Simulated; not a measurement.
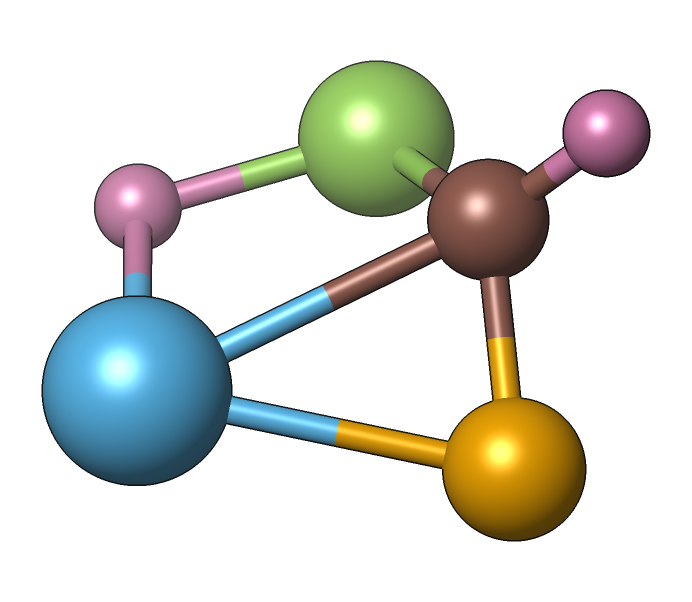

Every bond is drawn as one stick, whatever its order. Colours: sodium blue, aluminium green, carbon brown, sulfur orange, hydrogen pink.

The geometry was computed by an optimisation with PBE-D4/def2-SVP. No frequency run is at hand to confirm it as a minimum.

Description:

The molecule is CH₂AlNaS. This geometry has C1 symmetry. Coordination, clear cases only: 1 Na trigonal pyramidal; 1 Al bent.

Cost: the run behind this (6 atoms in its input) needed 52 s on 2 threads of Arm Neoverse V2. The host was shared, and the program was a development build.
